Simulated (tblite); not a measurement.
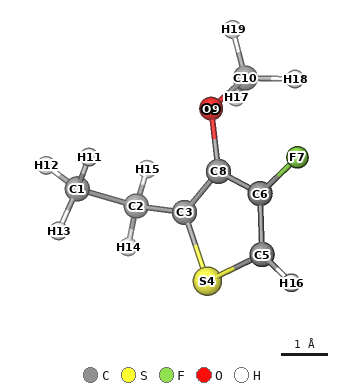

Starting structure of C7H9FOS. Style: ball-and-stick. Shown at a tilt.

All numbers below come from GFN2-xTB geometry optimisation, gas phase (tblite).

```xyz
19

C     2.4884   -0.4508    0.4177
C     1.5332   -0.4000   -0.7911
C     0.4462    0.5498   -0.4957
S     0.4464    2.1089   -1.1478
C    -1.0565    2.6217   -0.3955
C    -1.4848    1.5396    0.3047
F    -2.6534    1.5775    1.0292
C    -0.6788    0.4473    0.2586
O    -0.9982   -0.7550    0.9442
C    -1.7877   -1.7586    0.3312
H     1.8702   -0.4002    1.3329
H     3.0402   -1.4033    0.4446
H     3.1443    0.4284    0.3370
H     2.1187   -0.1452   -1.6846
H     1.1326   -1.4373   -0.9576
H    -1.5274    3.6170   -0.5012
H    -1.2934   -2.1287   -0.5802
H    -2.8322   -1.3913    0.1093
H    -1.9177   -2.6105    1.0368
```

**Predict the outcome.**

After 134 geometry steps the energy has fallen by 0.656 eV. The largest move after the best rigid fit is that of H17, 1.85 Å. By element the largest moves are H 1.85 Å, O 0.91 Å, F 0.79 Å, C 0.51 Å, S 0.39 Å. Some distances before and after: C6–C8 1.358 → 1.425 Å, C8–O9 1.420 → 1.361 Å, S4–C5 1.757 → 1.711 Å, C3–S4 1.690 → 1.731 Å. Among the angles between lasting bonds that change: C6–C8–O9 122.1° → 128.8°, S4–C5–C6 104.9° → 111.1°, C3–C8–C6 116.7° → 111.2°. Among other motions, torsion angles change about C8–O9 by about 85°, C1–C2 by about 20°, C2–C3 by about 20°. The run took 1.1 s on 1 thread of Arm Neoverse V1 (shared host).

The structure at the end:

```xyz
19

C     2.7181   -0.2909    0.4483
C     1.7692   -0.3835   -0.7483
C     0.5731    0.4859   -0.5612
S     0.6464    2.1946   -0.8298
C    -0.9870    2.3990   -0.3628
C    -1.5465    1.2127   -0.0121
F    -2.8305    1.1340    0.3973
C    -0.6633    0.0985   -0.1142
O    -0.9066   -1.2113    0.1631
C    -2.2261   -1.5825    0.5004
H     2.2083   -0.6023    1.3565
H     3.5803   -0.9346    0.2952
H     3.0634    0.7325    0.5763
H     2.3005   -0.0858   -1.6549
H     1.4235   -1.4122   -0.8628
H    -1.4506    3.3638   -0.3659
H    -2.9343   -1.3216   -0.2911
H    -2.5474   -1.1224    1.4390
H    -2.2005   -2.6645    0.6196
```

The end point in the same view:

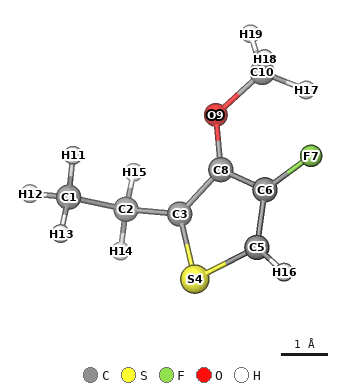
